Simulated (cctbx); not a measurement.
# Structure factors of RbCdF₃: free atoms against the crystal

RbCdF₃ in the cubic space group Pm3̄m, a = 4.461 Å. Static structure factors of the conventional cell, from a PBE density from GPAW (a 550 eV cutoff and 4 × 4 × 4 k-points), are set against those of free spherical atoms at the same places. The geometry is the one relaxed with PBE.

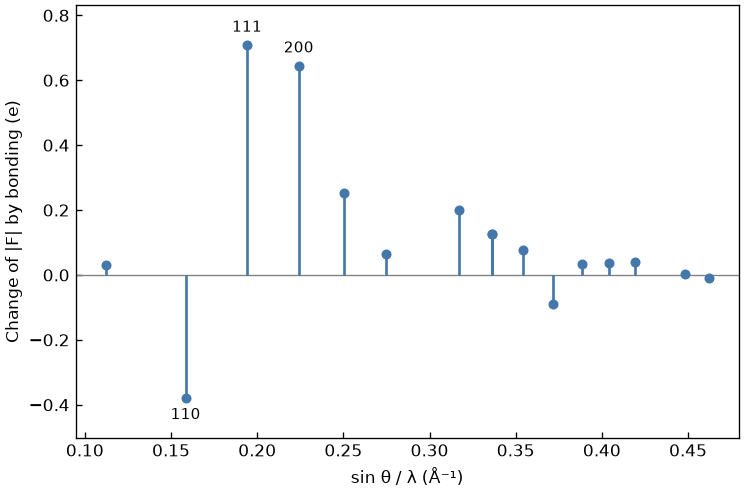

Among the reflections shown the largest change is on 111: |F| goes from 10.70 to 11.40 e, a change of +6.6 %. Past 0.32 Å⁻¹ no reflection shown changes by more than 0.20 e. The outer electrons, which bonding moves, are spread out in space, so they scatter to low angles; the compact cores rule the rest.

The run says nothing on whether this crystal structure is the stable one.

Unless a measurement is named, the values are calculated.

Wall times in the study that this comes from, which may hold more runs than are used here (RbCdF3), on shared hosts:

| program | run | level | atoms | k-mesh | cutoff | hardware | wall time |
| --- | --- | --- | --- | --- | --- | --- | --- |
| GPAW | SCF and density | PBE | 5 | 4×4×4 | 550 eV | 4 MPI ranks of AMD EPYC 7B13 (Zen 3) | 9.7 s |
| cctbx | structure factors | – | – | – | – | 1 thread of AMD EPYC 7B13 (Zen 3) | 0.43 s |

Each time is that of one step. Some steps read the files of earlier runs, which need not all be listed here.
